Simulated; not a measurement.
**Single-point calculation, with input and output: MgGeSb2**

MgGeSb2 (P-4m2, 4 atoms in the cell), computed with DFT, PBE, plane waves, PAW, no spin polarisation.

The structure was built on a prototype by a generator; it need not be a known phase. The geometry comes from this level: r2SCAN. It belongs to a series of runs on one base structure; here: scf.mixing.ndim = 30.

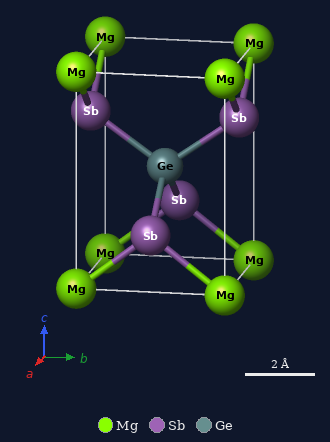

Figure 1. The input geometry (ball-and-stick view of the cell of the calculation, seen slightly off an axis). An atom can appear more than once, as a periodic image. Near neighbours in the periodic cell (some may lie outside the picture): Mg has 4 Sb at 2.78 Å; Sb has 2 Ge at 2.69 Å and 2 Mg at 2.78 Å; Ge has 4 Sb at 2.69 Å.

Input file
```yaml
crystal:
  lattice:
    - [4.4024110279, 0.0, 0.0]
    - [0.0, 4.4024110279, 0.0]
    - [0.0, 0.0, 6.4951829281]
  atoms:
    - { symbol: Mg, position: [0.0, 0.0, 0.0] }
    - { symbol: Sb, position: [0.0, 0.5, 0.2607511155] }
    - { symbol: Ge, position: [0.5, 0.5, 0.5] }
    - { symbol: Sb, position: [0.5, 0.0, 0.7392488845] }
kpoints:
  mp_grid: { grid: [4, 4, 4] }
hamiltonian:
  xc: pbe
scf:
  occupations: { method: fermi_dirac, width: 0.02 }
  n_extra_bands: 5
  mixing: { ndim: 30 }
  max_iter: 72
output:
  forces: true
  stress: true
  eigenvalues: true
```

Command:
```bash
dft run input.yaml --threads 4 --pin off --max-ram 3686MiB --backend cpu --events-out ev --progress --plain --runs-dir out
```

Output
```
scf.n_extra_bands = 5 over 27 filled bands (N_el = 54.0): the run solves 32 bands
Engine: dft, aarch64-unknown-linux-gnu
Pseudopotentials: kind: paw
Pseudopotential: Mg, paw, valence charge 10, recommended cutoff 420 eV (normal), Mg.paw
Pseudopotential: Sb, paw, valence charge 15, recommended cutoff 420 eV (normal), Sb.paw
Pseudopotential: Ge, paw, valence charge 14, recommended cutoff 420 eV (normal), Ge.paw
Functional definition: PBE
  parameter kappa = 0.804
  parameter beta = 0.06672455060314922
  exchange = pbe_x(kappa = kappa, mu = beta*pi^2/3)
  correlation = pbe_c(beta = beta)
Crystal: 4 atoms, lattice volume = 125.885 Å³
Basis set: ecut = 420 eV, 2453 PW (Γ), exchange–correlation on 60×60×90 points (8 copies of the dense FFT grid, shifted against one another)
Bands: 32, of which v1, the nominal top of the filled ones, is band 27 counted from 1 (26 counted from 0)
Symmetry: 8 space group operations
Space group: P-4m2 (ITA 115), of the structure as read, at distance tolerance 5.0e-5 Å
k-points: 18 of 64 (time reversal used)
Non-local potential: Mg, projectors of the file, l = 0: 3, l = 1: 2, l = 2: 1
Non-local potential: Sb, projectors of the file, l = 0: 2, l = 1: 2, l = 2: 2, l = 3: 2
Non-local potential: Ge, projectors of the file, l = 0: 2, l = 1: 2, l = 2: 3, l = 3: 1
PAW form: soft (Blöchl's): semilocal exchange-correlation on the pseudo side does not see the compensation charge
PAW one-centre angular grid: Mg, 110 points (default); XC on 64 Gauss nodes
PAW one-centre angular grid: Sb, 590 points (default); XC on 64 Gauss nodes
PAW one-centre angular grid: Ge, 590 points (default); XC on 64 Gauss nodes
Initial density: superposition of atomic densities (neutral atoms: chi_scale 0, normalization atom), corrected by the library's trained network
Initial wavefunctions: pseudopotential atomic-orbital guess
Functional: x = pbe(κ = 0.804, μ = 0.2195149727645171), c = pbe(β = 0.06672455060314922)
SCF iter   1: F=—  HF=-19187.809462 eV  |F-HF|=—  |Δ(HF+E_count)|=         —  Δρ=1.67e-3  dr2=7.99e-3  ethr=1.77e-3  ⟨swp⟩=6.9  Hψ=2452  notcnv=0
preconditioner: auto → LDOS  [insulator: Δε(μ)=0.088 eV  Ē_g=7.487 eV  σ=0.020 eV  W_gap=0.70  n_scr=28 (ndim 30)  ℏωp=13.2 eV  f_vac=0.088  D(μ)=1.33/eV (n_scr^D=2)  ε∞_Penn≈4.1  β→1.0]
SCF iter   2: F=—  HF=-19187.807223 eV  |F-HF|=—  |Δ(HF+E_count)|=   2.24e-3  Δρ=1.17e-3  dr2=6.23e-3  ethr=1.48e-5  ⟨swp⟩=3.0  Hψ=1321  notcnv=0  defer=10
SCF iter   3: F=—  HF=-19187.805736 eV  |F-HF|=—  |Δ(HF+E_count)|=   1.49e-3  Δρ=2.57e-4  dr2=2.01e-4  ethr=1.15e-5  ⟨swp⟩=3.1  Hψ=1071  notcnv=0  defer=10
SCF iter   4: F=—  HF=-19187.805710 eV  |F-HF|=—  |Δ(HF+E_count)|=   2.58e-5  Δρ=8.66e-5  dr2=6.21e-6  ethr=3.72e-7  ⟨swp⟩=2.0  Hψ=980  notcnv=0  defer=10
SCF iter   5: F=—  HF=-19187.805746 eV  |F-HF|=—  |Δ(HF+E_count)|=   3.60e-5  Δρ=2.20e-5  dr2=4.36e-7  ethr=1.15e-8  ⟨swp⟩=2.0  Hψ=980  notcnv=0  defer=10
SCF iter   6: F=-19187.805746 eV  HF=-19187.805746 eV  |F-HF|=3.50e-9  |Δ(HF+E_count)|=   6.27e-7  Δρ=7.10e-6  dr2=4.86e-8  ethr=1.85e-10  ⟨swp⟩=8.1  Hψ=2681  notcnv=0
SCF 1 converged in 6 iterations: F = -19187.805746 eV  dr2 = 4.86e-8
  greatest PAW one-centre occupation: 1.000 electrons in one spin orbital (limit 2), on the Mg atom at site 0 (counted from 0), in its partial waves of l = 0
```

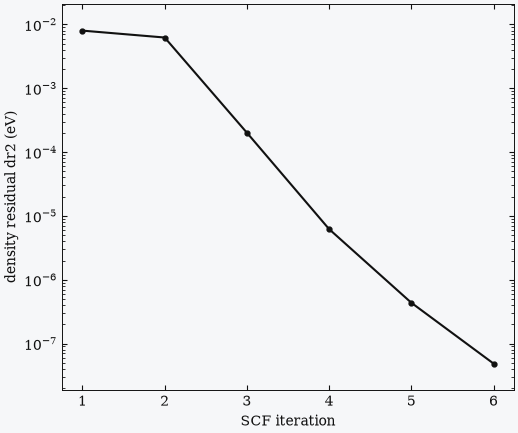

Figure 2. Convergence of the self-consistent field: density residual dr2 against the SCF iteration. The residual falls at every step.

```
SCF converged after 6 iterations
Free energy (F): -19187.805746 eV
Harris-Foulkes:  -19187.805746 eV  (|F-HF|=3.50e-9)
Internal energy: -19187.804063 eV  (E = F + TS)
E sigma→0 (E₀):  -19187.804904 eV
Entropy (-TS):   -0.001684 eV (-0.421 meV/atom)
Fermi energy:    6.435913 eV
--- Per-component energies (eV) ---
  E_band       = -953.545402
  E_kinetic    = 600.722886
  E_local      = -8160.141230  (includes V_loc(G=0)·N_el)
  E_nonlocal   = 1239.406600
  E_hartree    = 3495.965982
  E_xc         = -380.176122
  E_vxc        = -292.861140  (∫ρ·V_xc dr)
  E_paw        = -11464.566840  (= ΣΔE_a)
  E_vpaw       = -1332.601728  (= ΣTr[D̂ρ^β])
  E_aug_tail   = 0.000292  (compensation charges beyond the density's cutoff)
  E_ewald      = -4519.015630
  E_smearing   = -0.001684  (= −TS)
  E_closure    = -0.000000  (closes the sum)
  Σ components = -19187.805746   (vs F -19187.805746, Δ=0.00e0)
--- Forces (eV/Å), atoms counted from 1 ---
  atom   1  Mg    -0.00000000     0.00000000     0.00000000
  atom   2  Sb     0.00000000     0.00000000    -0.07575121
  atom   3  Ge    -0.00000000     0.00000000     0.00000000
  atom   4  Sb     0.00000000     0.00000000     0.07575121
  max |Σ_I F_I| component: 3.82e-17 eV/Å
--- Stress (GPa, compression-positive) ---
        1.630148       0.000000      -0.000000
        0.000000       1.630148       0.000000
       -0.000000       0.000000       1.078035
  P = ⅓ Tr σ = 1.4461 GPa (14.461 kbar)
--- Band table (eV; the first three rows and the last of 18) ---
  k-point 0: bands = ["-69.2457", "-36.0107", "-36.0107", "-35.9788", "-22.1673", "-22.1673", "-22.1634", "-22.1625", "-22.0483", "-22.0460", "-22.0266", "-22.0266", "-21.9975", "-21.9974", "-18.5067", "-18.5067", "-18.5024", "-18.5023", "-18.4849", "-4.9304", "-2.5234", "-0.0112", "3.8579", "3.8579", "5.6932", "5.9734", "6.5035", "6.5035", "7.2657", "9.2052", "9.2808", "9.2808"]
  k-point 1: bands = ["-69.2457", "-36.0107", "-36.0107", "-35.9789", "-22.1674", "-22.1674", "-22.1633", "-22.1625", "-22.0481", "-22.0462", "-22.0266", "-22.0266", "-21.9977", "-21.9972", "-18.5067", "-18.5067", "-18.5024", "-18.5023", "-18.4849", "-4.8513", "-2.8381", "0.5058", "3.9457", "3.9457", "4.5523", "6.1527", "6.1527", "6.6656", "7.3521", "9.5181", "9.8844", "9.8844"]
  k-point 2: bands = ["-69.2457", "-36.0107", "-36.0107", "-35.9788", "-22.1673", "-22.1673", "-22.1633", "-22.1626", "-22.0478", "-22.0465", "-22.0266", "-22.0266", "-21.9978", "-21.9971", "-18.5067", "-18.5067", "-18.5024", "-18.5023", "-18.4849", "-4.7565", "-3.1169", "1.0799", "3.7822", "4.0512", "4.0512", "5.8426", "5.8426", "7.0331", "7.2601", "9.6940", "10.3297", "10.5974"]
  k-point 17: bands = ["-69.2457", "-36.0109", "-36.0109", "-35.9788", "-22.1690", "-22.1676", "-22.1594", "-22.1594", "-22.0486", "-22.0486", "-22.0282", "-22.0272", "-21.9935", "-21.9935", "-18.5092", "-18.5092", "-18.5026", "-18.4943", "-18.4862", "-2.4226", "-2.4226", "-2.3523", "2.7094", "3.3418", "3.5863", "3.5863", "4.0113", "8.6860", "9.9382", "10.0029", "10.0029", "10.4256"]
```

Summary

```csv
quantity,value
outcome,converged
space group (tolerance 0.01 Å),P-4m2 (115)
electrons treated,54
free energy,−19187.8057 eV
Fermi energy,6.436 eV
band gap,none (metallic)
pressure,1.45 GPa
largest force (length of the vector),0.076 eV/Å
hardware,"4 threads of Arm Neoverse N1, 112 GiB of memory available, shared host"
wall time,2.7 s (CPU time 10 s)
peak memory,0.4 GiB
```

Notes

Settings chosen away from the usual ones: scf.mixing.ndim = 30.
